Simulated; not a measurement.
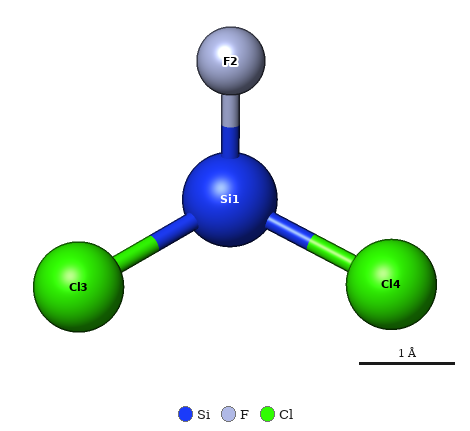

*The starting structure (ball-and-stick view, seen on its broad side; atoms are numbered from 1 in the order of the input).*

Bond lengths as drawn: Cl–Si 2.01 to 2.03 Å and F–Si 1.58 Å.

Geometry relaxation, with input and output: SiCl₂F

SiCl₂F, multiplicity 2, computed with r2SCAN/def2-SVP, UKS.

Figures and captions count atoms from 1; the log counts them from 0 in places.

Input
```yaml
crystal:
  periodic: [false, false, false]
  atoms:
    - {symbol: Si, position_ang: [0.219500, 0.013400, -0.247400]}
    - {symbol: F, position_ang: [1.583200, -0.726700, 0.044400]}
    - {symbol: Cl, position_ang: [-0.921300, -1.272900, -1.319600]}
    - {symbol: Cl, position_ang: [0.618000, 1.683900, -1.294500]}
basis:
  gaussian:
    orbitals: def2-SVP
relax: {}
hamiltonian:
  xc: r2scan
magnetization:
  spin_polarized: true
  initial_magnetization: 1
```

Run on 1 thread of Arm Neoverse V1, 24 GiB of memory available, shared host.

Launch command:
```bash
dft run input.yaml --threads 1 --pin off --max-ram 3480MiB --events-out events.jsonl --progress --plain --runs-dir runs
```

What the program printed
```
The last accepted step is kept in runs//last_step.txt (removed where the run ends without a failure and the disk answers)
Functional definition: r2SCAN
  name "r2SCAN"
  parameter k0 = 0.174
  parameter k1 = 0.065
  parameter a1 = 4.9479
  exchange = r2scan_x(k0 = k0, k1 = k1, a1 = a1)
  correlation = r2scan_c
734 factors; their error is unknown
mean field evaluation 1: about -35625.3479 eV, gradient 2.2e1 eV
mean field evaluation 2: about -35620.9969 eV, gradient 4.3e1 eV
mean field evaluation 4: about -35626.9006 eV, gradient 1.2e0 eV
mean field evaluation 8: about -35626.8463 eV, gradient 2.3e-2 eV
mean field -35626.84634863 eV, -1309.2624545684 hartree, gradient 3.4e-5 eV, S^2 0.752192; 0 other end points of the search recorded, 0 dependent functions left out
the calculation of the forces begins
reference -35626.84635596 eV, -1309.2624548378 hartree; 29, 28 occupied and 39, 40 virtual orbitals, 734 factors
relax step   1: F+E_penalty+E_count = -35626.84634863 eV  Δ(F+E_penalty+E_count) = +0.000e0 eV  max|allowed force component| = 1.385e0 eV/Å  Δτ_max = 0.0000 Å  (29 SCF iters, accepted)
these checks for a lower state are left out or cut short: starts, cluster_reference, orbital_swaps, neighbouring_geometries, increment
734 factors; their error is unknown
mean field evaluation 16: about -35626.9454 eV, gradient 2.4e0 eV
mean field -35626.90495198 eV, -1309.2646082018 hartree, gradient 2.0e-5 eV, S^2 0.752418; 0 other end points of the search recorded, 0 dependent functions left out
the calculation of the forces begins
reference -35626.90495921 eV, -1309.2646084676 hartree; 29, 28 occupied and 39, 40 virtual orbitals, 734 factors
relax step   2: F+E_penalty+E_count = -35626.90495198 eV  Δ(F+E_penalty+E_count) = -5.860e-2 eV  max|allowed force component| = 7.429e-1 eV/Å  Δτ_max = 0.0381 Å  (33 SCF iters, accepted)
these checks for a lower state are left out or cut short: starts, cluster_reference, orbital_swaps, neighbouring_geometries, increment
734 factors; their error is unknown
mean field -35626.91349238 eV, -1309.2649220555 hartree, gradient 1.9e-5 eV, S^2 0.752430; 0 other end points of the search recorded, 0 dependent functions left out
the calculation of the forces begins
reference -35626.91349959 eV, -1309.2649223207 hartree; 29, 28 occupied and 39, 40 virtual orbitals, 734 factors
relax step   3: F+E_penalty+E_count = -35626.91349238 eV  Δ(F+E_penalty+E_count) = -8.540e-3 eV  max|allowed force component| = 2.007e-1 eV/Å  Δτ_max = 0.0117 Å  (33 SCF iters, accepted)
these checks for a lower state are left out or cut short: starts, cluster_reference, orbital_swaps, neighbouring_geometries, increment
734 factors; their error is unknown
mean field evaluation 32: about -35626.9134 eV, gradient 5.0e-2 eV
mean field -35626.91338453 eV, -1309.2649180922 hartree, gradient 1.9e-5 eV, S^2 0.752425; 0 other end points of the search recorded, 0 dependent functions left out
the calculation of the forces begins
reference -35626.91339175 eV, -1309.2649183577 hartree; 29, 28 occupied and 39, 40 virtual orbitals, 734 factors
relax step   4: F+E_penalty+E_count = -35626.91338453 eV  Δ(F+E_penalty+E_count) = +1.078e-4 eV  max|allowed force component| = 9.537e-2 eV/Å  Δτ_max = 0.0126 Å  (33 SCF iters, rejected (line search))
these checks for a lower state are left out or cut short: starts, cluster_reference, orbital_swaps, neighbouring_geometries, increment
734 factors; their error is unknown
mean field -35626.91424003 eV, -1309.2649495314 hartree, gradient 1.9e-5 eV, S^2 0.752430; 0 other end points of the search recorded, 0 dependent functions left out
the calculation of the forces begins
reference -35626.91424724 eV, -1309.2649497964 hartree; 29, 28 occupied and 39, 40 virtual orbitals, 734 factors
relax step   5: F+E_penalty+E_count = -35626.91424003 eV  Δ(F+E_penalty+E_count) = -7.477e-4 eV  max|allowed force component| = 1.205e-2 eV/Å  Δτ_max = 0.0045 Å  (34 SCF iters, accepted)
these checks for a lower state are left out or cut short: starts, cluster_reference, orbital_swaps, neighbouring_geometries, increment
734 factors; their error is unknown
mean field -35626.91424742 eV, -1309.2649498028 hartree, gradient 5.3e-5 eV, S^2 0.752429; 0 other end points of the search recorded, 0 dependent functions left out
the calculation of the forces begins
reference -35626.91425463 eV, -1309.2649500679 hartree; 29, 28 occupied and 39, 40 virtual orbitals, 734 factors
relax step   6: F+E_penalty+E_count = -35626.91424742 eV  Δ(F+E_penalty+E_count) = -7.387e-6 eV  max|allowed force component| = 6.070e-4 eV/Å  Δτ_max = 0.0008 Å  (23 SCF iters, accepted)
734 factors; their error is unknown
mean field evaluation 64: about -35626.9142 eV, gradient 7.1e-5 eV
```

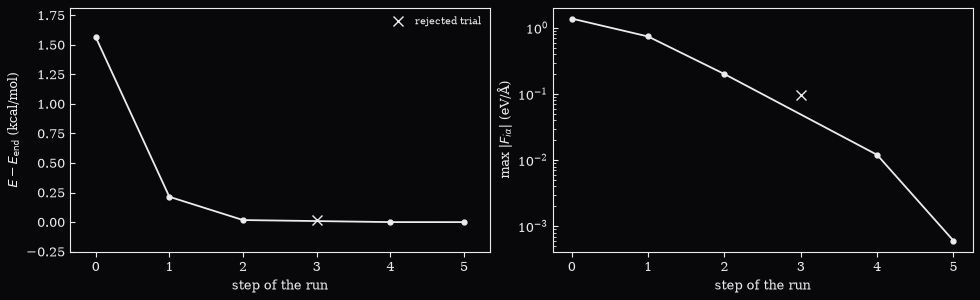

*Progress of the relaxation, step by step (the first geometry is step 0 here and step 1 in the log).*

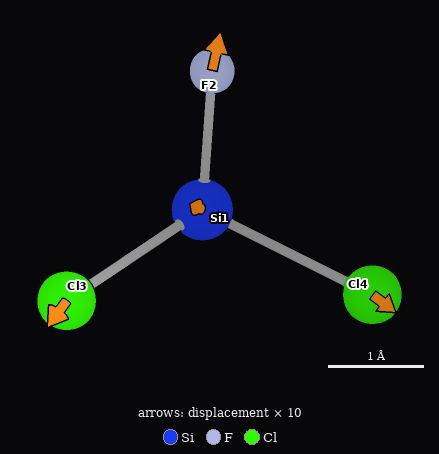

*The starting structure with the displacements as orange arrows, magnified 10 times (ball-and-stick view, seen at a tilt). The two geometries are laid on each other by the best rigid fit.*

The energy falls by 1.57 kcal/mol in 5 geometry steps. The largest force component goes from 1.4 to 0.00061 eV/Å. The line search rejected the trial step at point 3 (counted from 0) and went back. The largest move after the best rigid fit is that of F2, 0.044 Å. By element the largest moves are F 0.044 Å, Cl 0.038 Å, Si 0.020 Å. Distances before and after: Si1–Cl4 2.011 → 2.060 Å, Si1–F2 1.579 → 1.619 Å, Si1–Cl3 2.026 → 2.060 Å. (Atoms are counted from 1 in the order of the input.)

```
mean field -35626.91424742 eV, -1309.2649498028 hartree, gradient 5.3e-5 eV, S^2 0.752429; 1 other end points of the search recorded, 0 dependent functions left out
the calculation of the forces begins
reference -35626.91425463 eV, -1309.2649500679 hartree; 29, 28 occupied and 39, 40 virtual orbitals, 734 factors
Total energy: -35626.91425463 eV, -1309.2649500679 hartree
Atom 0 at     0.212379     0.005321    -0.230998 Å, force    -0.000008     0.000343     0.000219 eV/Å
Atom 1 at     1.620765    -0.735293     0.065068 Å, force     0.000434    -0.000273     0.000217 eV/Å
Atom 2 at    -0.951662    -1.283831    -1.338952 Å, force     0.000069     0.000538    -0.000295 eV/Å
Atom 3 at     0.617918     1.711503    -1.312218 Å, force    -0.000496    -0.000607    -0.000142 eV/Å
Dipole moment:    -0.136095     0.069981     0.145176 e Å
```

Trajectory as extended XYZ (Å, eV, eV/Å), 6 frames, from step=1 to step=6
```
4
Properties=species:S:1:pos:R:3:forces:R:3 step=1 energy=-35626.84635
Si    0.2195    0.0134   -0.2474   -1.1265   0.2609   0.6498
F     1.5832   -0.7267    0.0444    1.3846  -0.6790   0.3176
Cl   -0.9213   -1.2729   -1.3196   -0.4555  -0.4225  -0.4146
Cl    0.6180    1.6839   -1.2945    0.1974   0.8406  -0.5528
4
Properties=species:S:1:pos:R:3:forces:R:3 step=2 energy=-35626.90495
Si    0.2207    0.0024   -0.2288   -0.7429   0.3458  -0.2049
F     1.6088   -0.7297    0.0604    0.7020  -0.3646   0.1437
Cl   -0.9511   -1.2881   -1.3379    0.0476   0.0563   0.0422
Cl    0.6210    1.7131   -1.3108   -0.0068  -0.0375   0.0190
4
Properties=species:S:1:pos:R:3:forces:R:3 step=3 energy=-35626.91349
Si    0.2154    0.0036   -0.2287   -0.2007   0.1047  -0.0816
F     1.6187   -0.7338    0.0649    0.1819  -0.0976   0.0367
Cl   -0.9521   -1.2831   -1.3401    0.0215   0.0169   0.0237
Cl    0.6174    1.7110   -1.3131   -0.0026  -0.0240   0.0212
4
Properties=species:S:1:pos:R:3:forces:R:3 step=4 energy=-35626.91338 accepted=F
Si    0.2130    0.0052   -0.2410   -0.0153   0.0052   0.0954
F     1.6195   -0.7349    0.0668   -0.0032   0.0031  -0.0319
Cl   -0.9554   -1.2919   -1.3348    0.0204   0.0179  -0.0314
Cl    0.6222    1.7192   -1.3081   -0.0019  -0.0262  -0.0321
4
Properties=species:S:1:pos:R:3:forces:R:3 step=5 energy=-35626.91424
Si    0.2118    0.0056   -0.2305    0.0120  -0.0042  -0.0047
F     1.6205   -0.7352    0.0644   -0.0058   0.0030   0.0033
Cl   -0.9512   -1.2841   -1.3388   -0.0031   0.0010   0.0001
Cl    0.6183    1.7114   -1.3121   -0.0031   0.0002   0.0013
4
Properties=species:S:1:pos:R:3:forces:R:3 step=6 energy=-35626.91425
Si    0.2124    0.0053   -0.2310    0.0000   0.0003   0.0002
F     1.6208   -0.7353    0.0651    0.0004  -0.0003   0.0002
Cl   -0.9517   -1.2838   -1.3390    0.0001   0.0005  -0.0003
Cl    0.6179    1.7115   -1.3122   -0.0005  -0.0006  -0.0001
```

Results in brief

| quantity | value |
| --- | --- |
| outcome | converged |
| total energy | −1309.264950 hartree |
| basis functions | 68 |
| largest force | 0.001 eV/Å |
| ⟨S²⟩ | 0.752 |
| SCF solution under orbital rotations | stable |
| dipole moment | 1.01 D |
| wall time | 48 s |
| peak memory | 0.17 GiB |
